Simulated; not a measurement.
The rhenium ion Re³⁺; electrons: [Xe] 4f14 5d4 (5d: 3 up, 1 down). The calculation used the in-house radial solver at this level: scalar-relativistic Kohn-Sham, PBE, spin-polarised, spherical densities, point nucleus.

Wanted: the radial probability densities P² of 5p up and 4f up, each times its occupation.

4f up: outer maximum at 0.417 bohr, ⟨r⟩ = 0.581 bohr, 0 nodes, eigenvalue −72.3 eV; 5p up: outer maximum at 1.06 bohr, ⟨r⟩ = 1.20 bohr, 3 nodes, eigenvalue −77.1 eV.

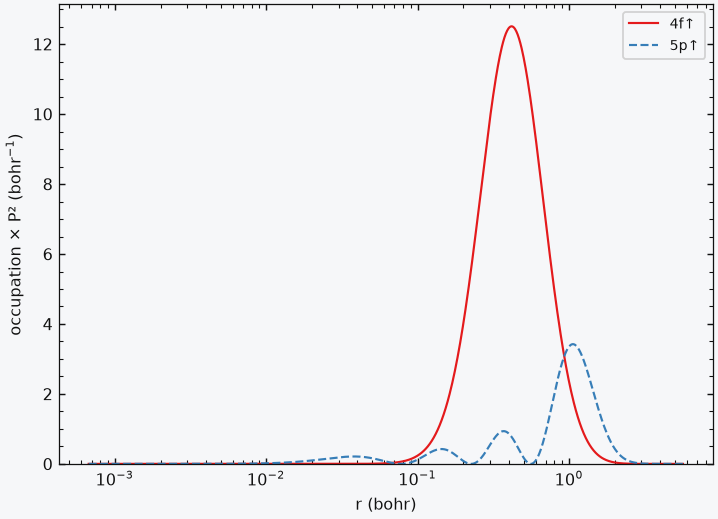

Run time: the run behind this needed 0.43 s (wall time) on one thread (processor not recorded).
